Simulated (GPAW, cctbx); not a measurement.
# What bonds do to a routine refinement of Ti₂AlC

Ti₂AlC, hexagonal, space group P6₃/mmc (No. 194); a = 3.068 Å and c = 13.744 Å. X-ray intensities were simulated from a PBE density from GPAW (a 550 eV cutoff and 9 × 9 × 2 k-points), with known thermal motion and noise (60,000 counts for the strongest reflection, and 1 % on top), and then refined in cctbx with spherical atoms, as is usual. The goodness of fit tells how far the misfit exceeds the noise, for three ranges of the data; d is the spacing of the reflecting planes.

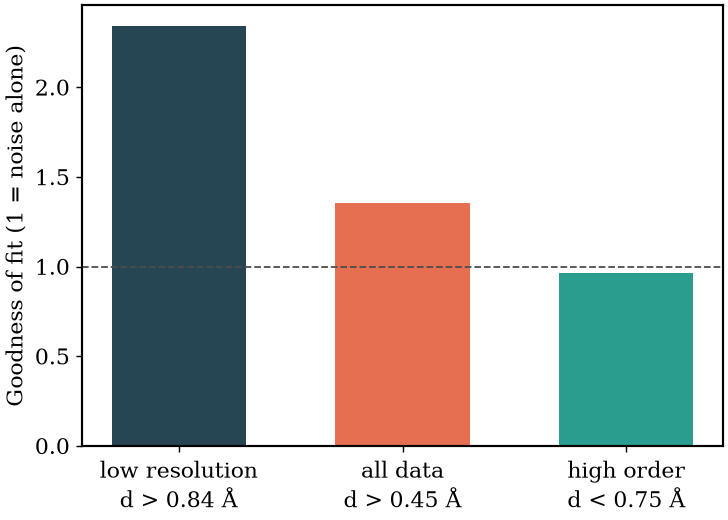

With the low-resolution data alone the goodness of fit is 2.3, with the high-order data 1.0. The shared and shifted outer electrons show at low angles; at high angles the cores do nearly all of the scattering, and they stay spherical. In all three fits the displacement parameters stay within 5 % or three standard uncertainties of the true ones.

```
          data  unique reflections  goodness of fit  R1 (%)
low resolution                  59             2.34    0.69
      all data                 297             1.36    0.57
    high order                 221             0.97    0.51
```

What the underlying runs cost (Ti2AlC), on shared hosts:

| program | run | level | atoms | k-mesh | cutoff | hardware | runs | wall time |
| --- | --- | --- | --- | --- | --- | --- | --- | --- |
| GPAW | SCF and density | PBE | 8 | 9×9×2 | 550 eV | 4 MPI ranks of Intel Xeon Platinum 8259CL at 2.50GHz (Skylake/Cascade Lake) | 1 | 63 s |
| cctbx | simulated reflections | – | – | – | – | 1 thread of Intel Xeon Platinum 8259CL at 2.50GHz (Skylake/Cascade Lake) | 1 | 0.34 s |
| cctbx | refinement | – | – | – | – | 1 thread of Intel Xeon Platinum 8259CL at 2.50GHz (Skylake/Cascade Lake) | 3 | 0.39 to 0.5 s each |

Each time is that of one step. Some steps read the files of earlier runs, which need not all be listed here.
